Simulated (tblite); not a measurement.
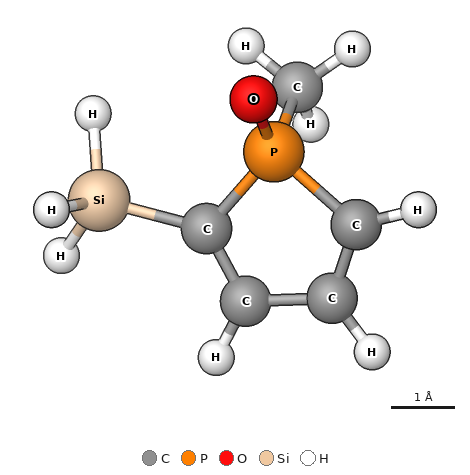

The input geometry (ball-and-stick view, seen on its broad side). Bond lengths as drawn: C–C 1.33 to 1.44 Å, C–H 1.08 to 1.11 Å, C–P 1.76 to 1.80 Å, C–Si 1.80 Å, H–Si 1.48 to 1.49 Å and O–P 1.52 Å.

C5H9OPSi: geometry relaxation (part 1 of 4)

C5H9OPSi, computed with GFN2-xTB geometry optimisation, gas phase (tblite 0.8.0).

Input
```
{"job": {"kind": "relax", "xc": "GFN2-xTB", "basis": "xTB"}, "charge": 0, "multiplicity": 1}
C     -0.562300    -1.957200     0.096200
P     -0.584000    -0.330300     0.867100
O     -0.533900    -0.446800     2.378800
C     -1.911300     0.485900     0.019900
C     -1.467700     1.367400    -0.867800
C     -0.028900     1.451000    -0.927400
C      0.576000     0.620500    -0.060100
Si     2.325400     0.386000     0.316200
H     -0.577100    -1.886000    -0.993500
H     -1.455100    -2.524300     0.416300
H      0.316100    -2.517300     0.394200
H     -2.958400     0.283400     0.230200
H     -2.107800     1.986400    -1.486700
H      0.485500     2.143300    -1.590000
H      3.130700     0.777400    -0.865900
H      2.591400    -1.048000     0.602900
H      2.754400     1.220500     1.459800
```

The first line tells a small driver script what to run in tblite; the rest is the geometry in Å.

Hardware: 1 CPU thread, shared host.

Launched with:
```bash
OMP_NUM_THREADS=1 python <driver script> task.json out
```

Output
```
step      E/eV     max force
  0    -642.10242    3.278
  1    -642.24416    2.929
  2    -642.32496    0.599
  3    -642.35552    0.518
  4    -642.38475    0.568
  5    -642.39572    0.292
  6    -642.40300    0.151
  7    -642.40705    0.181
  8    -642.41054    0.152
  9    -642.41317    0.154
 10    -642.41561    0.118
 11    -642.41750    0.097
 12    -642.41878    0.092
 13    -642.41960    0.069
 14    -642.42032    0.089
 15    -642.42115    0.122
 16    -642.42205    0.104
 17    -642.42268    0.061
 18    -642.42306    0.045
 19    -642.42339    0.050
 20    -642.42380    0.067
 21    -642.42424    0.062
 22    -642.42463    0.049
 23    -642.42506    0.058
 24    -642.42569    0.091
 25    -642.42666    0.122
 26    -642.42778    0.105
 27    -642.42857    0.054
 28    -642.42896    0.037
 29    -642.42920    0.045
 30    -642.42946    0.048
 31    -642.42967    0.031
 32    -642.42981    0.026
 33    -642.42994    0.028
 34    -642.43008    0.034
 35    -642.43022    0.028
 36    -642.43032    0.021
 37    -642.43038    0.016
 38    -642.43045    0.023
 39    -642.43054    0.028
 40    -642.43065    0.027
 41    -642.43078    0.028
 42    -642.43094    0.032
 43    -642.43113    0.036
 44    -642.43131    0.036
 45    -642.43143    0.024
 46    -642.43151    0.024
 47    -642.43159    0.022
 48    -642.43170    0.030
 49    -642.43184    0.033
 50    -642.43196    0.029
 51    -642.43204    0.023
 52    -642.43210    0.028
 53    -642.43218    0.028
 54    -642.43228    0.027
 55    -642.43237    0.025
 56    -642.43244    0.021
 57    -642.43250    0.027
 58    -642.43257    0.025
 59    -642.43265    0.023
 60    -642.43271    0.020
 61    -642.43275    0.019
 62    -642.43281    0.024
 63    -642.43291    0.028
 64    -642.43310    0.049
 65    -642.43334    0.059
 66    -642.43360    0.046
 67    -642.43383    0.038
 68    -642.43408    0.042
 69    -642.43442    0.059
 70    -642.43484    0.074
 71    -642.43526    0.063
 72    -642.43527    0.088
 73    -642.43589    0.052
 74    -642.43618    0.039
 75    -642.43704    0.046
 76    -642.43725    0.050
 77    -642.43755    0.050
 78    -642.43795    0.039
 79    -642.43815    0.034
 80    -642.43846    0.040
 81    -642.43871    0.041
 82    -642.43899    0.033
 83    -642.43920    0.027
 84    -642.43935    0.023
 85    -642.43945    0.025
 86    -642.43956    0.023
 87    -642.43973    0.026
 88    -642.43974    0.058
 89    -642.44004    0.050
 90    -642.44016    0.029
 91    -642.44030    0.019
 92    -642.44034    0.023
 93    -642.44042    0.025
 94    -642.44052    0.031
 95    -642.44066    0.024
 96    -642.44078    0.025
 97    -642.44084    0.020
 98    -642.44090    0.038
 99    -642.44095    0.027
100    -642.44103    0.015
101    -642.44107    0.017
102    -642.44115    0.017
103    -642.44119    0.012
104    -642.44124    0.009
```

Trajectory as extended XYZ (Å, eV, eV/Å), 48 of the 105 frames kept, from step=0 to step=104
```
17
Properties=species:S:1:pos:R:3:forces:R:3 step=0 energy=-642.10242
C    -0.5623   -1.9572    0.0962   -0.4460  -0.9170  -0.6410
P    -0.5840   -0.3303    0.8671   -0.1850  -0.9930   3.1180
O    -0.5339   -0.4468    2.3788   -0.0620   0.5820  -2.5360
C    -1.9113    0.4859    0.0199   -1.9370   0.0510   0.3850
C    -1.4677    1.3674   -0.8678   -0.3010   0.4580  -0.4100
C    -0.0289    1.4510   -0.9274    0.2840  -0.0370   0.1820
C     0.5760    0.6205   -0.0601    0.1520   1.0010  -0.6950
Si    2.3254    0.3860    0.3162    2.2570  -0.2530   0.3370
H    -0.5771   -1.8860   -0.9935   -0.0010   0.0430   0.0880
H    -1.4551   -2.5243    0.4163    0.3340   0.2990  -0.0050
H     0.3161   -2.5173    0.3942    0.1570   0.0190   0.1800
H    -2.9584    0.2834    0.2302    0.1840   0.0820  -0.1230
H    -2.1078    1.9864   -1.4867    0.1270  -0.1210   0.0270
H     0.4855    2.1433   -1.5900   -0.1260  -0.2860   0.1550
H     3.1307    0.7774   -0.8659   -0.1830  -0.0650   0.1710
H     2.5914   -1.0480    0.6029   -0.0900   0.3180  -0.0520
H     2.7544    1.2205    1.4598   -0.1630  -0.1830  -0.1820
17
Properties=species:S:1:pos:R:3:forces:R:3 step=2 energy=-642.32496
C    -0.5698   -1.9761    0.0848    0.0840  -0.2510  -0.1030
P    -0.5910   -0.3455    0.8908   -0.1400   0.0010  -0.2520
O    -0.5338   -0.4354    2.3568    0.0000   0.2620  -0.2180
C    -1.9420    0.4928    0.0254   -0.1840   0.1830   0.1820
C    -1.4761    1.3695   -0.8684   -0.1570  -0.0310   0.0970
C    -0.0282    1.4533   -0.9262   -0.1450  -0.1130   0.2270
C     0.5865    0.6358   -0.0656    0.5130   0.1220   0.1920
Si    2.3725    0.3811    0.3222    0.5970  -0.0320   0.0360
H    -0.5773   -1.8846   -0.9932   -0.0210   0.0160  -0.1590
H    -1.4494   -2.5193    0.4166   -0.0800  -0.0780   0.0620
H     0.3192   -2.5171    0.3981    0.0440  -0.0190   0.0800
H    -2.9631    0.2842    0.2283   -0.5910  -0.0160   0.0000
H    -2.1062    1.9853   -1.4883    0.0020   0.0150  -0.1090
H     0.4828    2.1367   -1.5870   -0.0550  -0.0810  -0.0280
H     3.1278    0.7762   -0.8630    0.1010   0.0160  -0.0960
H     2.5898   -1.0415    0.6020    0.0240   0.0180   0.0140
H     2.7512    1.2168    1.4568    0.0060  -0.0120   0.0740
17
Properties=species:S:1:pos:R:3:forces:R:3 step=4 energy=-642.38475
C    -0.5683   -1.9937    0.0757   -0.0180   0.0990  -0.0160
P    -0.5981   -0.3475    0.8716    0.1480   0.0870   0.3250
O    -0.5341   -0.4166    2.3450   -0.0540   0.1480  -0.5460
C    -1.9661    0.5040    0.0395   -0.1310   0.0540  -0.0180
C    -1.4868    1.3684   -0.8623    0.0130  -0.0640   0.1580
C    -0.0326    1.4481   -0.9125    0.1050  -0.0350   0.1230
C     0.6157    0.6462   -0.0546   -0.0960  -0.0470   0.0770
Si    2.4187    0.3787    0.3256   -0.1380   0.0780  -0.0350
H    -0.5785   -1.8843   -1.0027   -0.0030  -0.1090  -0.0710
H    -1.4525   -2.5235    0.4201   -0.0200  -0.1060  -0.0110
H     0.3237   -2.5192    0.4042    0.0200  -0.0450   0.0130
H    -2.9983    0.2845    0.2272   -0.1950   0.0590  -0.0170
H    -2.1054    1.9859   -1.4956    0.0470  -0.0040  -0.0420
H     0.4764    2.1282   -1.5863   -0.1540  -0.1000   0.0580
H     3.1355    0.7774   -0.8701    0.2450   0.0540  -0.2140
H     2.5918   -1.0404    0.6031    0.1070  -0.1400   0.0380
H     2.7520    1.2159    1.4623    0.1240   0.0690   0.1800
17
Properties=species:S:1:pos:R:3:forces:R:3 step=7 energy=-642.40705
C    -0.5691   -1.9948    0.0716   -0.0180   0.0080  -0.0020
P    -0.5976   -0.3423    0.8624   -0.1380  -0.0350  -0.0780
O    -0.5366   -0.3979    2.3250    0.0000   0.0520   0.1730
C    -1.9855    0.5087    0.0469    0.0280  -0.0280  -0.0590
C    -1.4904    1.3674   -0.8517   -0.0120  -0.0050   0.0490
C    -0.0325    1.4437   -0.8978   -0.0940   0.0250   0.0000
C     0.6217    0.6462   -0.0438   -0.0570  -0.0440  -0.0150
Si    2.4308    0.3837    0.3236   -0.0090   0.0360  -0.0300
H    -0.5792   -1.8940   -1.0103    0.0030  -0.1120   0.0250
H    -1.4525   -2.5320    0.4193    0.0630  -0.0110  -0.0490
H     0.3244   -2.5220    0.4063   -0.0610   0.0320  -0.0380
H    -3.0254    0.2909    0.2248    0.0270   0.0800  -0.0250
H    -2.0985    1.9840   -1.4998    0.0780  -0.0130   0.0200
H     0.4624    2.1179   -1.5824   -0.0570   0.0000   0.0120
H     3.1567    0.7809   -0.8860    0.0730  -0.0180   0.0440
H     2.6018   -1.0472    0.6057    0.0890   0.0770  -0.0150
H     2.7625    1.2190    1.4764    0.0860  -0.0450  -0.0110
17
Properties=species:S:1:pos:R:3:forces:R:3 step=9 energy=-642.41317
C    -0.5709   -1.9925    0.0708   -0.0060  -0.0660  -0.0130
P    -0.6053   -0.3426    0.8617   -0.0510  -0.0340   0.0540
O    -0.5383   -0.3886    2.3257   -0.0340   0.0180   0.0800
C    -1.9898    0.5059    0.0448    0.0080  -0.0110  -0.0070
C    -1.4910    1.3681   -0.8461   -0.0340  -0.0020  -0.0170
C    -0.0376    1.4438   -0.8930   -0.0130  -0.0170   0.0070
C     0.6159    0.6418   -0.0426    0.0390  -0.0080  -0.0270
Si    2.4287    0.3887    0.3201    0.0800  -0.0020   0.0010
H    -0.5791   -1.9063   -1.0109   -0.0030  -0.0390  -0.0250
H    -1.4482   -2.5362    0.4151   -0.0320  -0.0380  -0.0020
H     0.3201   -2.5206    0.4039    0.0180   0.0210   0.0100
H    -3.0298    0.2995    0.2220   -0.0390   0.0390  -0.0110
H    -2.0904    1.9824   -1.4992   -0.0190   0.0550  -0.0230
H     0.4532    2.1150   -1.5800   -0.0050   0.0490  -0.0170
H     3.1699    0.7808   -0.8883   -0.0090  -0.0280   0.1140
H     2.6124   -1.0443    0.6055    0.0610   0.1370  -0.0340
H     2.7733    1.2169    1.4805    0.0400  -0.0760  -0.0910
17
Properties=species:S:1:pos:R:3:forces:R:3 step=11 energy=-642.41750
C    -0.5733   -1.9953    0.0692   -0.0150  -0.0420   0.0160
P    -0.6137   -0.3449    0.8642    0.0770   0.0100   0.0570
O    -0.5424   -0.3793    2.3301   -0.0660  -0.0270  -0.0460
C    -1.9951    0.5035    0.0433   -0.0230   0.0220   0.0150
C    -1.4940    1.3685   -0.8427    0.0010   0.0000  -0.0500
C    -0.0418    1.4432   -0.8888    0.0660  -0.0490   0.0100
C     0.6144    0.6375   -0.0423    0.0070   0.0080  -0.0150
Si    2.4329    0.3929    0.3174   -0.0270   0.0020   0.0000
H    -0.5793   -1.9189   -1.0133   -0.0080   0.0160  -0.0170
H    -1.4472   -2.5429    0.4117   -0.0700  -0.0630   0.0220
H     0.3185   -2.5184    0.4031    0.0600  -0.0050   0.0380
H    -3.0372    0.3092    0.2189   -0.0480   0.0030   0.0010
H    -2.0852    1.9850   -1.5004   -0.0600   0.0580  -0.0110
H     0.4447    2.1153   -1.5786    0.0130   0.0430   0.0010
H     3.1809    0.7793   -0.8834    0.0020   0.0080   0.0440
H     2.6257   -1.0334    0.6032    0.0560   0.0350  -0.0200
H     2.7852    1.2105    1.4784    0.0350  -0.0200  -0.0450
17
Properties=species:S:1:pos:R:3:forces:R:3 step=13 energy=-642.41960
C    -0.5753   -1.9995    0.0695   -0.0110  -0.0170   0.0300
P    -0.6146   -0.3459    0.8663    0.0020  -0.0040  -0.0490
O    -0.5482   -0.3769    2.3321   -0.0470  -0.0360  -0.0360
C    -1.9981    0.5040    0.0430    0.0030   0.0420  -0.0100
C    -1.4955    1.3685   -0.8439    0.0090  -0.0080  -0.0180
C    -0.0415    1.4415   -0.8881    0.0110  -0.0230  -0.0110
C     0.6151    0.6352   -0.0424   -0.0360   0.0220  -0.0130
Si    2.4335    0.3949    0.3161   -0.0350   0.0010  -0.0030
H    -0.5800   -1.9238   -1.0147   -0.0090   0.0200   0.0420
H    -1.4503   -2.5493    0.4113   -0.0070  -0.0330   0.0100
H     0.3208   -2.5173    0.4049    0.0090  -0.0030   0.0240
H    -3.0427    0.3140    0.2175    0.0050  -0.0010   0.0020
H    -2.0860    1.9894   -1.5011   -0.0230   0.0130   0.0260
H     0.4417    2.1179   -1.5775    0.0210   0.0120   0.0220
H     3.1859    0.7791   -0.8780    0.0220   0.0340  -0.0220
H     2.6354   -1.0260    0.6007    0.0500  -0.0480  -0.0050
H     2.7928    1.2063    1.4744    0.0350   0.0300   0.0140
17
Properties=species:S:1:pos:R:3:forces:R:3 step=15 energy=-642.42115
C    -0.5773   -2.0038    0.0723    0.0000  -0.0030   0.0170
P    -0.6153   -0.3470    0.8649   -0.0960  -0.0270  -0.0700
O    -0.5558   -0.3789    2.3303   -0.0190  -0.0210  -0.0020
C    -1.9996    0.5069    0.0424    0.0220   0.0100  -0.0270
C    -1.4957    1.3685   -0.8472   -0.0100   0.0030   0.0130
C    -0.0408    1.4398   -0.8902   -0.0440   0.0110  -0.0140
C     0.6139    0.6344   -0.0427   -0.0230   0.0100  -0.0140
Si    2.4311    0.3960    0.3151    0.0520  -0.0130   0.0050
H    -0.5811   -1.9250   -1.0122   -0.0060   0.0010   0.0530
H    -1.4532   -2.5562    0.4120    0.0450  -0.0020   0.0060
H     0.3231   -2.5169    0.4080   -0.0410   0.0020   0.0100
H    -3.0452    0.3169    0.2169    0.0380   0.0080   0.0000
H    -2.0888    1.9937   -1.4995    0.0100  -0.0060   0.0270
H     0.4419    2.1209   -1.5752    0.0300   0.0000   0.0130
H     3.1900    0.7815   -0.8756    0.0000   0.0330  -0.0210
H     2.6454   -1.0245    0.5985    0.0270  -0.0330  -0.0090
H     2.8003    1.2057    1.4722    0.0150   0.0280   0.0120
17
Properties=species:S:1:pos:R:3:forces:R:3 step=18 energy=-642.42306
C    -0.5804   -2.0095    0.0771   -0.0020   0.0110  -0.0080
P    -0.6246   -0.3507    0.8593    0.0050   0.0040   0.0160
O    -0.5692   -0.3819    2.3252   -0.0210  -0.0020   0.0000
C    -2.0022    0.5100    0.0390   -0.0030  -0.0330  -0.0300
C    -1.4971    1.3703   -0.8500    0.0040   0.0260   0.0160
C    -0.0428    1.4387   -0.8927    0.0220   0.0090   0.0310
C     0.6110    0.6326   -0.0439    0.0200  -0.0290  -0.0040
Si    2.4337    0.3967    0.3139    0.0200  -0.0060  -0.0010
H    -0.5833   -1.9286   -1.0054   -0.0020  -0.0210  -0.0200
H    -1.4528   -2.5671    0.4140    0.0160  -0.0070   0.0250
H     0.3221   -2.5163    0.4140   -0.0190  -0.0060   0.0190
H    -3.0467    0.3229    0.2156   -0.0070   0.0050   0.0020
H    -2.0911    1.9996   -1.4954    0.0010   0.0170  -0.0090
H     0.4440    2.1244   -1.5704    0.0170  -0.0060  -0.0010
H     3.1966    0.7885   -0.8744   -0.0330   0.0230  -0.0060
H     2.6631   -1.0245    0.5940   -0.0020   0.0090  -0.0170
H     2.8127    1.2071    1.4702   -0.0180   0.0050  -0.0150
17
Properties=species:S:1:pos:R:3:forces:R:3 step=20 energy=-642.42380
C    -0.5816   -2.0105    0.0781   -0.0050  -0.0090  -0.0070
P    -0.6287   -0.3520    0.8576    0.0640   0.0090   0.0190
O    -0.5758   -0.3830    2.3238   -0.0260   0.0060   0.0000
C    -2.0032    0.5082    0.0347   -0.0090   0.0000  -0.0120
C    -1.4974    1.3732   -0.8489    0.0270   0.0120   0.0010
C    -0.0422    1.4395   -0.8908    0.0390  -0.0030   0.0250
C     0.6116    0.6294   -0.0448    0.0070  -0.0150   0.0080
Si    2.4374    0.3963    0.3134   -0.0500   0.0100  -0.0150
H    -0.5843   -1.9320   -1.0043   -0.0010  -0.0240  -0.0260
H    -1.4503   -2.5712    0.4171   -0.0190  -0.0060   0.0220
H     0.3194   -2.5166    0.4178    0.0170  -0.0050   0.0150
H    -3.0474    0.3255    0.2153   -0.0220  -0.0050  -0.0060
H    -2.0913    2.0030   -1.4944    0.0120   0.0190   0.0010
H     0.4464    2.1247   -1.5685    0.0040  -0.0140   0.0140
H     3.1959    0.7934   -0.8751   -0.0230   0.0230  -0.0170
H     2.6692   -1.0241    0.5908    0.0010  -0.0030  -0.0130
H     2.8153    1.2083    1.4684   -0.0180   0.0050  -0.0070
```

Time and hardware: the GFN2-xTB geometry optimisation behind this (17 atoms in its input) took 1.4 s of wall time on one thread of Arm Neoverse N1, with a peak memory of 0.18 GiB. The machine was shared with other jobs, which can slow a run.
